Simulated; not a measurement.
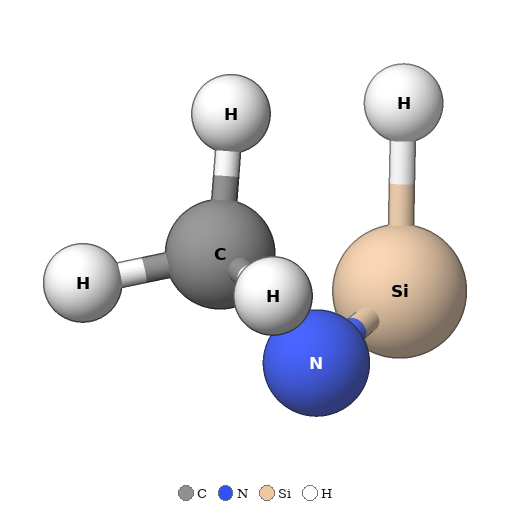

The picture shows the input geometry.

Input file:

```yaml
crystal:
  periodic: [false, false, false]
  atoms:
    - {symbol: C, position_ang: [0.515663, 0.521338, -0.134873]}
    - {symbol: N, position_ang: [0.154286, -1.154900, -0.180979]}
    - {symbol: Si, position_ang: [-0.961309, -1.718680, 0.171343]}
    - {symbol: H, position_ang: [-1.907546, -0.761288, 0.623489]}
    - {symbol: H, position_ang: [0.789354, 0.895925, -1.087961]}
    - {symbol: H, position_ang: [-0.262194, 1.148888, 0.218285]}
    - {symbol: H, position_ang: [1.361726, 0.729636, 0.468773]}
basis:
  gaussian: {orbitals: def2-SVPD}
total_charge: -1
hamiltonian: {xc: pbe, dispersion: d4}
relax: {f_tol: 0.03, max_steps: 250}
```

Command:

```sh
dft run in.yaml --threads 2 --pin off --events-out ev --progress --plain --max-ram 4352MiB
```

Output (its end):

```
mean field -10457.58081177 eV, -384.3090064295 hartree, gradient 2.5e-5 eV, S^2 0.000000; 1 other end points of the search recorded, 0 dependent functions left out
the calculation of the forces begins
reference -10457.58085260 eV, -384.3090079303 hartree; 16, 16 occupied and 80, 80 virtual orbitals, 828 factors
Total energy: -10457.73569425 eV, -384.3146982560 hartree
Atom 0 at     0.536707     0.452540    -0.146950 Å, force    -0.000260     0.004159     0.023344 eV/Å
Atom 1 at     0.355973    -0.961131    -0.235681 Å, force    -0.008269     0.002741    -0.001695 eV/Å
Atom 2 at    -1.022808    -1.839359     0.171354 Å, force     0.002586    -0.007543     0.003184 eV/Å
Atom 3 at    -2.013675    -0.647169     0.669529 Å, force     0.003675     0.003216    -0.003842 eV/Å
Atom 4 at     0.792452     0.908113    -1.140482 Å, force     0.005160     0.005080    -0.013744 eV/Å
Atom 5 at    -0.359833     1.021005     0.244090 Å, force     0.006144    -0.004167    -0.000273 eV/Å
Atom 6 at     1.401164     0.726920     0.516217 Å, force    -0.009036    -0.003487    -0.006974 eV/Å
Dipole moment:     0.236919     0.506331    -0.031856 e Å
```

The calculation behind this (7 atoms in its input) took 14 s of wall time on 2 threads of Arm Neoverse V1. The host was shared, and the program was a development build.
